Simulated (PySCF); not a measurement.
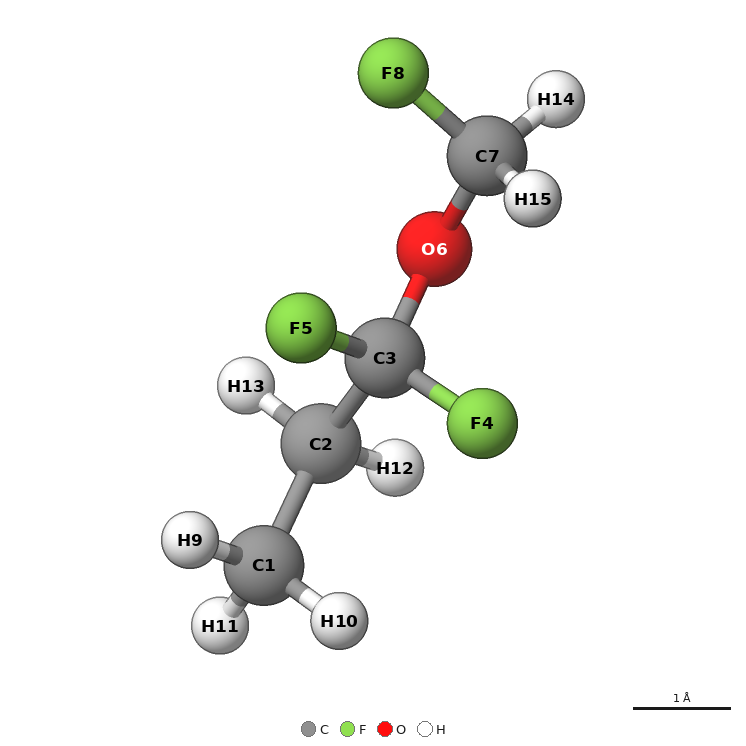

Geometry: an end point of a reaction path computed with GFN2-xTB.

Give the bond lengths.

| bond | length (Å) | order |
| --- | --- | --- |
| C1–C2 | 1.524 | single |
| C1–H9 | 1.087 | single |
| C1–H10 | 1.087 | single |
| C1–H11 | 1.086 | single |
| C2–C3 | 1.520 | single |
| C2–H12 | 1.090 | single |
| C2–H13 | 1.090 | single |
| C3–F4 | 1.373 | single |
| C3–F5 | 1.358 | single |
| C3–O6 | 1.363 | single |
| O6–C7 | 1.393 | single |
| C7–F8 | 1.361 | single |
| C7–H14 | 1.095 | single |
| C7–H15 | 1.098 | single |

The PBE0/pcSseg-1 NMR shielding run behind this (15 atoms in its input) took 51 s of wall time on one thread of Intel Xeon at 2.5 GHz, with a peak memory of 0.76 GiB. The host was shared, so the time is rough.
